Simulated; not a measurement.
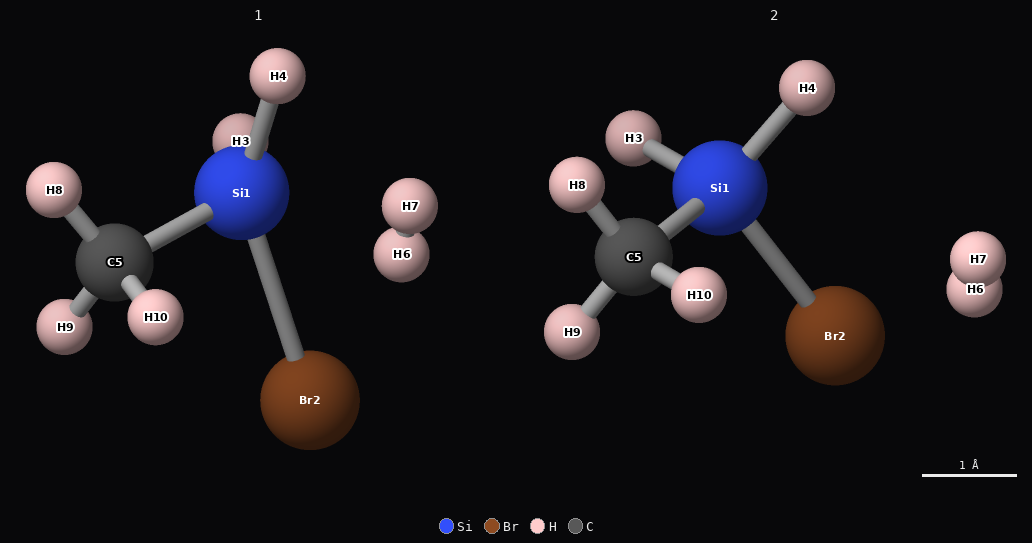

Two geometries of CH$_{7}$BrSi (started from a transition state, displaced along its imaginary mode), drawn at one scale. One is the start of a relaxation, the other its converged end. The picture is a ball-and-stick view, seen at a tilt.

The calculation used RKS PBE0-D4/def2-TZVP. (force threshold 0.005 eV/Å; at most 200 steps)

Which of the two is the end point?

Answer. Structure 2 is the relaxed one. The atom that moves furthest after the best rigid fit is H7 (1.54 Å). Largest moves by element: H 1.54 Å, Br 0.92 Å, Si 0.67 Å, C 0.11 Å. Some distances before and after: Si1–H7 1.948 → 3.861 Å, Si1–H6 1.874 → 3.500 Å, Br2–H6 2.269 → 3.300 Å, Si1–Br2 2.512 → 2.231 Å. Among the angles between lasting bonds that change: Br2–Si1–H4 146.9° → 107.0°, H3–Si1–C5 129.9° → 111.8°, Br2–Si1–H3 89.5° → 106.8°. After 35 accepted moves (36 points after the start) the energy has fallen by 54.2 kcal/mol. The largest force component goes from 7 to 0.0048 eV/Å. The line search rejected the trial step at point 14 of the run, counted from 0. The run took 67 s on 4 threads of Arm Neoverse V2 (shared host).
